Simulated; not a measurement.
# RbAl2W3: one candidate of a structure search, part 3 of 3

The task: take a trial cell of RbAl2W3 to zero force and stress.

DFT PBE, scalar-relativistic, plane waves, PAW. The steps go on from the part before.

## Step 4: Full relaxation

The end of the coarse run is made exact in the group found at a tolerance of 0.06 Å and reduced to its primitive cell.

The input, input.yaml:

```yaml
crystal:
  lattice:
    - [5.1454432269, 0.0, 0.0]
    - [-2.5727216134, 4.4560845482, 0.0]
    - [0.0, 0.0, 9.0873477802]
  atoms:
    - { symbol: Rb, position: [0.0, 0.0, 0.5] }
    - { symbol: Al, position: [0.0, 0.0, 0.1350835389] }
    - { symbol: Al, position: [0.0, 0.0, 0.8649164611] }
    - { symbol: W, position: [0.5, 0.0, 0.0] }
    - { symbol: W, position: [0.0, 0.5, 0.0] }
    - { symbol: W, position: [0.5, 0.5, 0.0] }
basis:
  ecutwfc: 420
kpoints:
  mp_grid: { grid: [12, 12, 4] }
hamiltonian:
  xc: pbe
scf:
  occupations: { method: gaussian, width: 0.1 }
output:
  forces: true
  stress: true
  eigenvalues: true
  write_density: true
  write_potential: true
  elf: true
  volumetric_format: npy
relax:
  adjacent_minimum: "off"
  f_tol: 0.01
  max_steps: 80
  cell: { stress_tol: 0.05 }
```

Launch:

```bash
$ dft run input.yaml --threads 1 --pin off --max-ram 2560MiB --backend cpu --events-out ev --progress --plain --runs-dir out
```

The program printed:

```text
Warning: RAYON_NUM_THREADS=1 ignored (pool sized by the plan → 1); use --threads N
Engine: dft, x86_64-unknown-linux-gnu
Pseudopotentials: kind: paw
Pseudopotential: Rb, paw, valence charge 9, recommended cutoff 420 eV (normal), Rb.paw
Pseudopotential: Al, paw, valence charge 3, recommended cutoff 420 eV (normal), Al.paw
Pseudopotential: W, paw, valence charge 14, recommended cutoff 420 eV (normal), W.paw
Functional definition: PBE
  parameter kappa = 0.804
  parameter beta = 0.06672455060314922
  exchange = pbe_x(kappa = kappa, mu = beta*pi^2/3)
  correlation = pbe_c(beta = beta)
Crystal: 6 atoms, lattice volume = 208.360 Å³
Basis set: ecut = 420 eV, 4093 PW (Γ), exchange–correlation on 72×72×128 points (8 copies of the dense FFT grid, shifted against one another)
Bands: 35, of which v1, the nominal top of the filled ones, is band 29 counted from 1 (28 counted from 0)
Symmetry: 24 space group operations
Space group: P6/mmm (ITA 191), of the structure as read, at distance tolerance 5.9e-5 Å
k-points: 57 of 576
Non-local potential: Rb, projectors of the file, l = 0: 3, l = 1: 2, l = 2: 2
Non-local potential: Al, projectors of the file, l = 0: 2, l = 1: 2, l = 2: 1
Non-local potential: W, projectors of the file, l = 0: 3, l = 1: 2, l = 2: 2, l = 3: 1
PAW form: soft (Blöchl's): semilocal exchange-correlation on the pseudo side does not see the compensation charge
PAW one-centre angular grid: Rb, 110 points (default); XC on 64 Gauss nodes
PAW one-centre angular grid: Al, 110 points (default); XC on 64 Gauss nodes
PAW one-centre angular grid: W, 590 points (default); XC on 64 Gauss nodes
Initial density: superposition of atomic densities (neutral atoms: chi_scale 0, normalization atom), corrected by the library's trained network
Initial wavefunctions: pseudopotential atomic-orbital guess
Functional: x = pbe(κ = 0.804, μ = 0.2195149727645171), c = pbe(β = 0.06672455060314922)
SCF iter   1: F=—  HF=-35491.105219 eV  |F-HF|=—  |Δ(HF+E_count)|=         —  Δρ=7.30e-3  dr2=1.09e-1  ethr=1.77e-3  ⟨swp⟩=7.1  Hψ=8684  notcnv=0
preconditioner: auto → LDOS  [metal: Δε(μ)=0.009 eV  Ē_g=6.106 eV  σ=0.100 eV  W_gap=0.05  n_scr=36 (ndim 8)  ℏωp=14.3 eV  f_vac=0.249  D(μ)=4.20/eV (n_scr^D=22)  β→1.0]
SCF iter   2: F=—  HF=-35491.102160 eV  |F-HF|=—  |Δ(HF+E_count)|=   3.06e-3  Δρ=3.13e-3  dr2=2.42e-2  ethr=1.91e-4  ⟨swp⟩=3.0  Hψ=4762  notcnv=0  defer=30
SCF iter   3: F=—  HF=-35491.096795 eV  |F-HF|=—  |Δ(HF+E_count)|=   5.37e-3  Δρ=6.04e-4  dr2=1.67e-3  ethr=4.24e-5  ⟨swp⟩=2.0  Hψ=2713  notcnv=0  defer=30
SCF iter   4: F=—  HF=-35491.096883 eV  |F-HF|=—  |Δ(HF+E_count)|=   8.80e-5  Δρ=1.54e-4  dr2=7.86e-5  ethr=2.93e-6  ⟨swp⟩=2.0  Hψ=2543  notcnv=0  defer=30
SCF iter   5: F=—  HF=-35491.096950 eV  |F-HF|=—  |Δ(HF+E_count)|=   6.77e-5  Δρ=3.98e-5  dr2=2.03e-5  ethr=1.38e-7  ⟨swp⟩=2.1  Hψ=2894  notcnv=0  defer=29
SCF iter   6: F=—  HF=-35491.096955 eV  |F-HF|=—  |Δ(HF+E_count)|=   4.52e-6  Δρ=1.58e-5  dr2=1.66e-6  ethr=3.56e-8  ⟨swp⟩=2.1  Hψ=2470  notcnv=0  defer=29
SCF iter   7: F=—  HF=-35491.096955 eV  |F-HF|=—  |Δ(HF+E_count)|=   3.31e-7  Δρ=4.69e-6  dr2=1.78e-7  ethr=2.92e-9  ⟨swp⟩=2.1  Hψ=2828  notcnv=0  defer=28
SCF iter   8: F=-35491.096955 eV  HF=-35491.096955 eV  |F-HF|=4.07e-9  |Δ(HF+E_count)|=   4.59e-8  Δρ=1.09e-6  dr2=1.31e-8  ethr=1.75e-10  ⟨swp⟩=15.5  Hψ=15805  notcnv=0
SCF 1 converged in 8 iterations: F = -35491.096955 eV  dr2 = 1.31e-8
relax step   1: F+E_penalty+E_count = -35491.09695521 eV  Δ(F+E_penalty+E_count) = +0.000e0 eV  max|allowed force component| = 1.077e-2 eV/Å  Δτ_max = 0.0000 Å  P = -0.146 GPa  Ω = 208.360 Å³  (8 SCF iters, dr2 threshold 1.00e-7 eV, accepted)
Crystal: 6 atoms, lattice volume = 207.596 Å³
Initial density: handed on by an earlier stage of this run
Initial wavefunctions: those handed on with the density
iter 1 solved again at ethr=2.92e-7 eV; its pass at ethr=3.10e-3 eV (dr2=1.66e-4 eV) is discarded
SCF iter   1: F=—  HF=-35491.097109 eV  |F-HF|=—  |Δ(HF+E_count)|=         —  Δρ=1.77e-4  dr2=1.57e-4  ethr=2.92e-7  ⟨swp⟩=3.0  Hψ=11009  notcnv=0
preconditioner: auto → LDOS  [metal: Δε(μ)=0.007 eV  Ē_g=6.116 eV  σ=0.100 eV  W_gap=0.04  n_scr=36 (ndim 8)  ℏωp=14.3 eV  f_vac=0.239  D(μ)=3.85/eV (n_scr^D=22)  β→1.0]
SCF iter   2: F=—  HF=-35491.097078 eV  |F-HF|=—  |Δ(HF+E_count)|=   3.06e-5  Δρ=9.90e-5  dr2=8.66e-5  ethr=2.76e-7  ⟨swp⟩=2.1  Hψ=2764  notcnv=0
SCF iter   3: F=—  HF=-35491.097031 eV  |F-HF|=—  |Δ(HF+E_count)|=   4.70e-5  Δρ=2.30e-5  dr2=4.00e-6  ethr=1.52e-7  ⟨swp⟩=2.1  Hψ=2361  notcnv=0
SCF iter   4: F=—  HF=-35491.097031 eV  |F-HF|=—  |Δ(HF+E_count)|=   2.74e-8  Δρ=6.41e-6  dr2=4.49e-7  ethr=7.02e-9  ⟨swp⟩=2.0  Hψ=2708  notcnv=0
SCF iter   5: F=-35491.097031 eV  HF=-35491.097031 eV  |F-HF|=1.97e-8  |Δ(HF+E_count)|=   1.08e-7  Δρ=2.36e-6  dr2=6.20e-8  ethr=2.45e-10  ⟨swp⟩=12.9  Hψ=15573  notcnv=0
SCF 2 converged in 5 iterations: F = -35491.097031 eV  dr2 = 6.20e-8
relax step   2: F+E_penalty+E_count = -35491.09703121 eV  Δ(F+E_penalty+E_count) = -7.600e-5 eV  max|allowed force component| = 9.156e-3 eV/Å  Δτ_max = 0.0002 Å  P = +0.207 GPa  Ω = 207.596 Å³  energy of the carried Pulay correction = +1.218e-4 eV  (5 SCF iters, dr2 threshold 1.40e-7 eV, rejected (line search))
Crystal: 6 atoms, lattice volume = 208.109 Å³
iter 1 solved again at ethr=1.06e-7 eV; its pass at ethr=3.10e-3 eV (dr2=6.02e-5 eV) is discarded
SCF iter   1: F=—  HF=-35491.097402 eV  |F-HF|=—  |Δ(HF+E_count)|=         —  Δρ=9.94e-5  dr2=5.41e-5  ethr=1.06e-7  ⟨swp⟩=3.0  Hψ=10855  notcnv=0
preconditioner: auto → LDOS  [metal: Δε(μ)=0.005 eV  Ē_g=6.105 eV  σ=0.100 eV  W_gap=0.03  n_scr=36 (ndim 8)  ℏωp=14.3 eV  f_vac=0.239  D(μ)=3.85/eV (n_scr^D=22)  β→1.0]
SCF iter   2: F=—  HF=-35491.097355 eV  |F-HF|=—  |Δ(HF+E_count)|=   4.70e-5  Δρ=6.26e-5  dr2=2.53e-5  ethr=9.50e-8  ⟨swp⟩=2.1  Hψ=2746  notcnv=0
SCF iter   3: F=—  HF=-35491.097357 eV  |F-HF|=—  |Δ(HF+E_count)|=   1.85e-6  Δρ=8.93e-6  dr2=3.38e-7  ethr=4.43e-8  ⟨swp⟩=2.0  Hψ=2586  notcnv=0
SCF iter   4: F=—  HF=-35491.097349 eV  |F-HF|=—  |Δ(HF+E_count)|=   8.01e-6  Δρ=1.92e-6  dr2=2.13e-8  ethr=5.92e-10  ⟨swp⟩=2.0  Hψ=2875  notcnv=0
SCF iter   5: F=—  HF=-35491.097349 eV  |F-HF|=—  |Δ(HF+E_count)|=   3.87e-9  Δρ=6.49e-7  dr2=3.34e-9  ethr=3.73e-11  ⟨swp⟩=2.0  Hψ=2759  notcnv=0
SCF iter   6: F=—  HF=-35491.097349 eV  |F-HF|=—  |Δ(HF+E_count)|=  1.89e-10  Δρ=1.44e-7  dr2=1.80e-10  ethr=5.86e-12  ⟨swp⟩=2.0  Hψ=2703  notcnv=0
SCF iter   7: F=-35491.097349 eV  HF=-35491.097349 eV  |F-HF|=7.28e-12  |Δ(HF+E_count)|=  2.18e-11  Δρ=6.04e-8  dr2=2.65e-11  ethr=1.00e-12  ⟨swp⟩=7.3  Hψ=10226  notcnv=0
SCF 3 converged in 7 iterations: F = -35491.097349 eV  dr2 = 2.65e-11
relax step   3: F+E_penalty+E_count = -35491.09734921 eV  Δ(F+E_penalty+E_count) = -3.940e-4 eV  max|allowed force component| = 2.422e-3 eV/Å  Δτ_max = 0.0005 Å  P = +0.017 GPa  Ω = 208.109 Å³  energy of the carried Pulay correction = +3.992e-5 eV  (7 SCF iters, accepted)
Initial wavefunctions: pseudopotential atomic-orbital guess (no wavefunctions were taken with the density)
iter 1 solved again at ethr=2.10e-7 eV; its pass at ethr=3.10e-3 eV (dr2=1.20e-4 eV) is discarded
SCF iter   1: F=—  HF=-35491.097346 eV  |F-HF|=—  |Δ(HF+E_count)|=         —  Δρ=3.02e-6  dr2=7.32e-9  ethr=2.10e-7  ⟨swp⟩=4.3  Hψ=15136  notcnv=0
eigensolver tolerance schedule: the retry pair's looser diagonalisation over-reported the residual by 16333.06 of it (diagonalisation noise at an unbounded share of the residual, at the tolerance the schedule requests for it); recorded, not acted on — ethr = c·dr2/N_el stays at c = 1.0e-1
preconditioner: auto → LDOS  [metal: Δε(μ)=0.005 eV  Ē_g=6.106 eV  σ=0.100 eV  W_gap=0.03  n_scr=36 (ndim 8)  ℏωp=14.3 eV  f_vac=0.239  D(μ)=3.86/eV (n_scr^D=22)  β→1.0]
SCF iter   2: F=—  HF=-35491.097309 eV  |F-HF|=—  |Δ(HF+E_count)|=   3.73e-5  Δρ=1.93e-6  dr2=1.20e-8  ethr=1.28e-11  ⟨swp⟩=4.3  Hψ=6167  notcnv=0
SCF iter   3: F=—  HF=-35491.097309 eV  |F-HF|=—  |Δ(HF+E_count)|=   2.02e-9  Δρ=7.83e-7  dr2=9.97e-10  ethr=1.28e-11  ⟨swp⟩=2.0  Hψ=2674  notcnv=0
SCF iter   4: F=—  HF=-35491.097309 eV  |F-HF|=—  |Δ(HF+E_count)|=  8.00e-11  Δρ=2.43e-7  dr2=1.71e-10  ethr=1.75e-12  ⟨swp⟩=2.0  Hψ=2371  notcnv=0
SCF iter   5: F=-35491.097309 eV  HF=-35491.097309 eV  |F-HF|=7.28e-12  |Δ(HF+E_count)|=  2.18e-11  Δρ=3.14e-8  dr2=1.85e-12  ethr=1.00e-12  ⟨swp⟩=9.7  Hψ=11065  notcnv=0
SCF 4 converged in 5 iterations: F = -35491.097309 eV  dr2 = 1.85e-12
relax step   4: F+E_penalty+E_count = -35491.09730913 eV  Δ(F+E_penalty+E_count) = +4.008e-5 eV  max|allowed force component| = 2.428e-3 eV/Å  Δτ_max = 0.0000 Å  P = +0.017 GPa  Ω = 208.109 Å³  stress off target by 4.09e-2 GPa  SCF on the basis re-selected at this cell (its energy is not comparable with the rows above)  (5 SCF iters)
basis re-selected at this cell: Δ(F+E_penalty+E_count) = +4.008e-5 eV, ΔP = -0.000 GPa vs the last step (what re-selecting the basis moved, of the pressure what is left beyond the Pulay correction that the steps carried, after the strain that the cell walked since its last selection, with what the two solves' SCF thresholds leave and, on support functions, any second-order correction that the steps lacked; it is no measure of the basis error at this ecutwfc). This SCF's stress stands 4.09e-2 GPa from its target on what of the cell is left free (relax.cell.stress_tol is 5.00e-2 GPa) and its largest allowed force component is 2.43e-3 eV/Å (relax.f_tol is 1.00e-2 eV/Å): within both
SCF converged after 5 iterations
Free energy (F): -35491.097309 eV
Harris-Foulkes:  -35491.097309 eV  (|F-HF|=7.28e-12)
Internal energy: -35491.078033 eV  (E = F + TS)
E sigma→0 (E₀):  -35491.087671 eV
Entropy (-TS):   -0.019276 eV (-3.213 meV/atom)
Fermi energy:    6.576712 eV
--- Per-component energies (eV) ---
  E_band       = -968.061746
  E_kinetic    = 1580.660790
  E_local      = -8967.709046  (includes V_loc(G=0)·N_el)
  E_nonlocal   = 202.164995
  E_hartree    = 3769.504150
  E_xc         = -1003.485856
  E_vxc        = -901.409840  (∫ρ·V_xc dr)
  E_paw        = -29241.773627  (= ΣΔE_a)
  E_vpaw       = -420.776733  (= ΣTr[D̂ρ^β])
  E_aug_tail   = -0.000185  (compensation charges beyond the density's cutoff)
  E_ewald      = -1830.439254
  E_smearing   = -0.019276  (= −TS)
  E_closure    = -0.000000  (closes the sum)
  Σ components = -35491.097309   (vs F -35491.097309, Δ=0.00e0)
--- Forces (eV/Å), atoms counted from 1 ---
  atom   1  Rb     0.00000000     0.00000000     0.00000000
  atom   2  Al     0.00000000     0.00000000    -0.00242849
  atom   3  Al     0.00000000    -0.00000000     0.00242849
  atom   4  W      0.00000000     0.00000000     0.00000000
  atom   5  W     -0.00000000    -0.00000000     0.00000000
  atom   6  W      0.00000000    -0.00000000     0.00000000
  max |Σ_I F_I| component: 8.67e-19 eV/Å
--- Stress (GPa, compression-positive) ---
        0.004950      -0.000000      -0.000000
       -0.000000       0.004950      -0.000000
       -0.000000      -0.000000       0.040862
  P = ⅓ Tr σ = 0.0169 GPa (0.169 kbar)
--- Band table (eV; the first three rows and the last of 57) ---
  k-point 0: bands = ["-67.3883", "-67.1969", "-67.1969", "-32.7038", "-31.9910", "-31.9910", "-31.8169", "-31.5519", "-31.5519", "-30.9718", "-30.6856", "-30.6856", "-22.6709", "-6.7553", "-6.7553", "-6.7540", "-2.1797", "0.5170", "2.6651", "2.6651", "2.7924", "3.0001", "3.4013", "3.8029", "3.8029", "6.1652", "6.1652", "6.3508", "7.1743", "7.1743", "7.5280", "8.9517", "8.9517", "9.1180", "9.9304"]
  k-point 1: bands = ["-67.3883", "-67.1969", "-67.1969", "-32.7038", "-31.9910", "-31.9910", "-31.8169", "-31.5519", "-31.5519", "-30.9718", "-30.6856", "-30.6856", "-22.6709", "-6.7553", "-6.7553", "-6.7546", "-2.1700", "0.5174", "2.6120", "2.6651", "2.6651", "3.0000", "3.5606", "3.8060", "3.8060", "6.1516", "6.1516", "6.4985", "7.1815", "7.1815", "7.5424", "8.9518", "8.9518", "9.1180", "9.5723"]
  k-point 2: bands = ["-67.3883", "-67.1969", "-67.1969", "-32.7038", "-31.9910", "-31.9910", "-31.8170", "-31.5519", "-31.5519", "-30.9718", "-30.6856", "-30.6856", "-22.6709", "-6.7553", "-6.7553", "-6.7553", "-2.1602", "0.5177", "2.4806", "2.6652", "2.6652", "2.9999", "3.6698", "3.8092", "3.8092", "6.1380", "6.1380", "6.6318", "7.1888", "7.1888", "7.6805", "8.9518", "8.9518", "9.0218", "9.1180"]
  k-point 56: bands = ["-67.2933", "-67.2933", "-67.1969", "-31.9666", "-31.9666", "-31.7638", "-31.6858", "-31.6858", "-31.5526", "-31.2676", "-31.2676", "-30.9512", "-22.6689", "-6.7924", "-6.7924", "-6.7459", "-0.1617", "1.9312", "1.9312", "2.0058", "4.1803", "4.1803", "4.2900", "4.4333", "4.4333", "5.4107", "5.4107", "5.5950", "5.5950", "5.9516", "6.6825", "7.8621", "7.8621", "8.1847", "8.3232"]
--- Relaxed structure (3 steps of the walk, 2 accepted, 1 SCFs on fresh bases) ---
  F+E_penalty+E_count = -35491.09730913 eV   max|allowed force component| = 2.428e-3 eV/Å   (the final SCF, on the basis selected at the relaxed cell)
  cell:  # Å, volume = 208.1089 Å³
    - [5.140242616846821, -2.8838266634142357e-11, 0.0]
    - [-2.570121308398436, 4.451580687819168, 0.0]
    - [0.0, 0.0, 9.09479144422279]
  atoms:
    - { symbol: Rb, position: [1.242866619263003e-36, 6.377985176443447e-37, 0.5] }
    - { symbol: Al, position: [4.399186623892452e-37, -1.1630443556868614e-36, 0.13502626123734335] }
    - { symbol: Al, position: [-5.798384043749096e-36, -1.1630443557272745e-36, 0.8649737387626566] }
    - { symbol: W, position: [0.5, 4.0389678347315804e-28, 0.0] }
    - { symbol: W, position: [0.0, 0.49999999999999994, 0.0] }
    - { symbol: W, position: [0.5, 0.49999999999999983, 0.0] }
```

It took 2 min on 1 thread of Intel Xeon Platinum 8259CL at 2.50GHz (Skylake/Cascade Lake), shared host; peak memory 0.69 GiB.

Step by step:

```
step  E - E(step 1) (eV/cell)  largest force component (eV/Å)  pressure (GPa)  volume (Å³)
   1                   0.0000                          0.0108           -0.15       208.36
   2                  -0.0001                          0.0092            0.21       207.60
   3                  -0.0004                          0.0024            0.02       208.11
   4                  -0.0004                          0.0024            0.02       208.11
```

Step 1 is the start. Step 4 repeats the geometry before it on a plane-wave basis chosen anew for that cell, so its energy need not be comparable with the rows above. Step 2 was tried and not accepted.

|  | before | after | change |
| --- | --- | --- | --- |
| a (Å) | 5.145 | 5.140 | -0.1 % |
| b (Å) | 5.145 | 5.140 | -0.1 % |
| c (Å) | 9.087 | 9.095 | +0.1 % |
| volume (Å³/atom) | 34.73 | 34.68 | -0.1 % |
| shortest distance (Å) | 2.455 | 2.456 | 0.0 % |
| space group (0.01 Å) | P6/mmm | P6/mmm | same |

Forces and stress were held to the start's 24 operations: a distortion of lower symmetry was not tested.

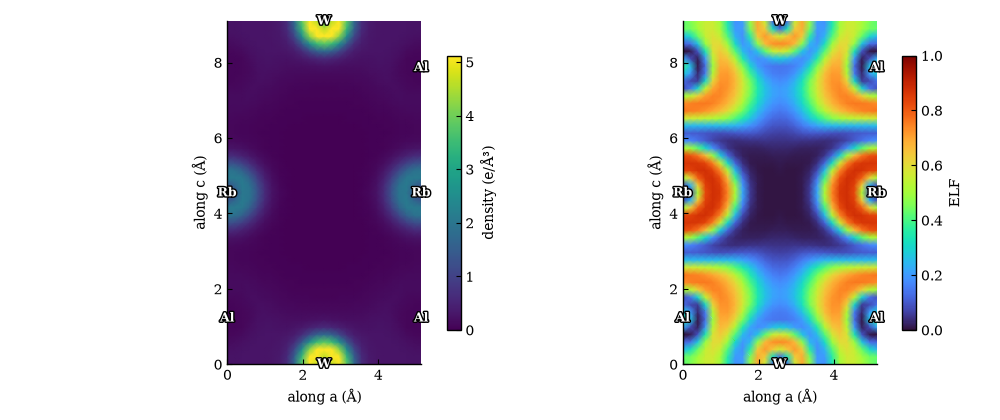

Density (left) and ELF (right) in a lattice plane of the grid's cell (edges 5.14 and 9.09 Å, at 0.000 of the third edge), which holds Rb and Al and W. Only atoms in the plane are labelled. Both are smooth fields of the valence electrons: close to the nuclei they are not physical.

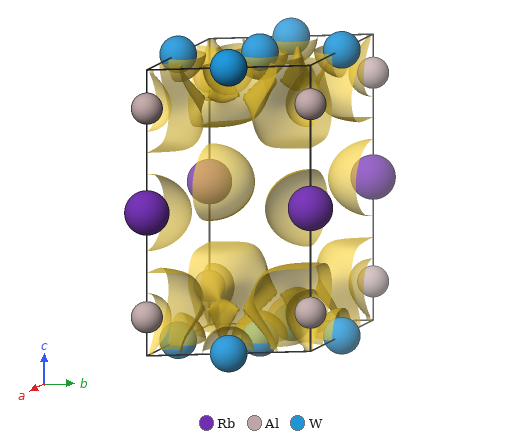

Surface of ELF = 0.46, drawn in one cell.

The highest ELF values outside the cores: 0.76 beside Al, off the lines to its neighbours, 1.1 Å from Al; 0.52 between the atoms, 1.7 Å from W.

## Step 5: Variant: xc_grid 1, mp_grid.shift [0.5, 0.5, 0.5]

The input, input.yaml:

```yaml
crystal:
  lattice:
    - [5.1402426168, 0.0, 0.0]
    - [-2.5701213084, 4.4515806878, 0.0]
    - [0.0, 0.0, 9.0947914442]
  atoms:
    - { symbol: Rb, position: [0.0, 0.0, 0.5] }
    - { symbol: Al, position: [0.0, 0.0, 0.1350262612] }
    - { symbol: Al, position: [0.0, 0.0, 0.8649737388] }
    - { symbol: W, position: [0.5, 0.0, 0.0] }
    - { symbol: W, position: [0.0, 0.5, 0.0] }
    - { symbol: W, position: [0.5, 0.5, 0.0] }
basis:
  ecutwfc: 420
  xc_grid: 1
kpoints:
  mp_grid: { grid: [12, 12, 4], shift: [0.5, 0.5, 0.5] }
hamiltonian:
  xc: pbe
scf:
  occupations: { method: gaussian, width: 0.1 }
output:
  forces: true
  eigenvalues: true
  stress: true
```

Launch:

```bash
$ dft run input.yaml --threads 1 --pin off --max-ram 2560MiB --backend cpu --events-out ev --progress --plain --runs-dir out
```

The program printed (excerpt; [...] marks lines left out):

```text
Warning: crystal.symmetry: narrowed to the stabiliser of the k-point mesh — unitary ops 24 → 8; excluded 16 operations that carry a point of the 12×12×4 mesh (shift [0.5, 0.5, 0.5]) off the mesh (the run samples exactly the mesh kpoints.mp_grid names, as under crystal.symmetry.detect: [...]
Warning: RAYON_NUM_THREADS=1 ignored (pool sized by the plan → 1); use --threads N
[...]
[... 3 set-up lines as earlier in the session ...]
[...]
Fermi energy:    6.575891 eV
[...]
--- Forces (eV/Å), atoms counted from 1 ---
  atom   1  Rb     0.00000000     0.00000000     0.00000000
  atom   2  Al     0.00000000     0.00000000    -0.00948597
  atom   3  Al     0.00000000     0.00000000     0.00948597
  atom   4  W     -0.00000000    -0.00000000     0.00000000
  atom   5  W      0.00000000     0.00000000     0.00000000
  atom   6  W      0.00000000    -0.00000000     0.00000000
[...]
--- Stress (GPa, compression-positive) ---
        0.136953      -0.019524       0.000000
       -0.019524       0.114410       0.000000
        0.000000       0.000000       0.014399
  P = ⅓ Tr σ = 0.0886 GPa (0.886 kbar)
--- Band table (eV; the first three rows and the last of 84) ---
[...]
```

It took 33 s on 1 thread of Intel Xeon Platinum 8259CL at 2.50GHz (Skylake/Cascade Lake), shared host; peak memory 0.74 GiB.

| run | ending | energy change | pressure (GPa) | gap (eV) | force (eV/Å) | cycles | time |
| --- | --- | --- | --- | --- | --- | --- | --- |
| step 4 | converged | 0 | 0.0 | 0.00 | 0.00 | - | 2 min |
| variant | converged | +1.4 meV/atom | 0.1 | 0.00 | 0.01 | 8 | 33 s |

Changing the numerical grids and k-point mesh moves the energy by +1.4 meV/atom. The mesh and an integration grid changed together, so this run can't say which moved the energy.

## Step 6: What came out

This closing draws on all 3 parts. Changes of volume or cell count from the first structure of part 1.

| quantity | value |
| --- | --- |
| symmetry at the end (tolerance 0.05 Å) | space group P6/mmm (No. 191) |
| conventional cell | a = 5.140 Å, b = 5.140 Å, c = 9.095 Å, α = 90.00°, β = 90.00°, γ = 120.00° |
| volume | 34.68 Å³/atom |
| energy over the elements | +0.96 eV/atom |
| gap on the mesh | none (metal) |

The space group P6/mmm (No. 191) is kept, and the volume per atom grows by 50.4 % from the first guess. With a positive formation energy it can't be a ground state. No finished test with a distortion of lower symmetry is shown, so the end may be a saddle point. Spin-orbit coupling is left out for W.
